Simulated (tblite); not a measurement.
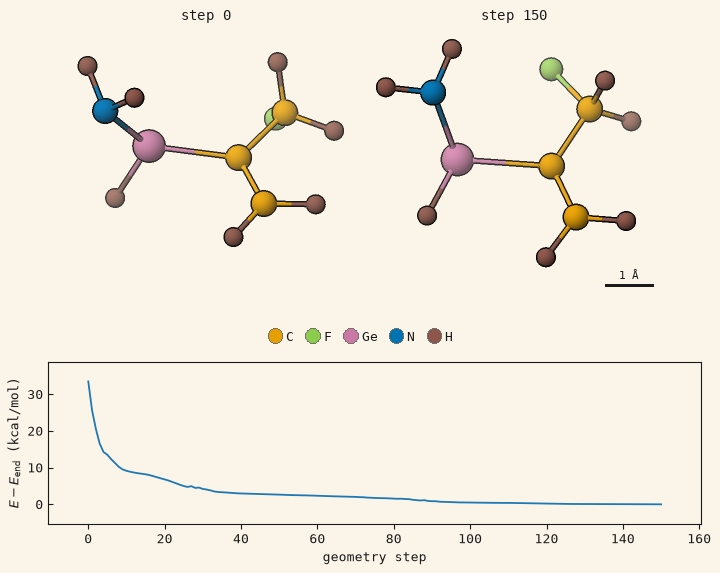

First and last geometry of a relaxation of C3H7FGeN (multiplicity 2), with the history of the run. A ball-and-stick model, seen at a tilt.

All numbers below come from GFN2-xTB geometry optimisation, gas phase in tblite 0.8.0. 

What do the curves and the structures tell?

Answer. It converged. After 150 geometry steps the energy has fallen by 33.5 kcal/mol. An H atom moves most after the best rigid fit: 1.88 Å. Largest moves by element: H 1.88 Å, F 1.52 Å, N 0.77 Å, Ge 0.36 Å, C 0.33 Å. Some distances before and after: C–Ge 1.898 → 2.028 Å, Ge–H 1.522 → 1.589 Å, H–N 1.072 → 1.010 Å, Ge–N 1.822 → 1.845 Å. Bond angles that change, for instance: N–Ge–H 117.1° → 97.0°, C–Ge–N 116.5° → 100.1°, C–Ge–H 115.8° → 101.8°. Among other motions, groups turn about C–C by about 50°.

Run time: the GFN2-xTB geometry optimisation behind this (13 atoms in its input) took 0.64 s of wall time on one thread of Arm Neoverse V2, with a peak memory of 0.18 GiB. The host was shared with other jobs, which can slow a run.
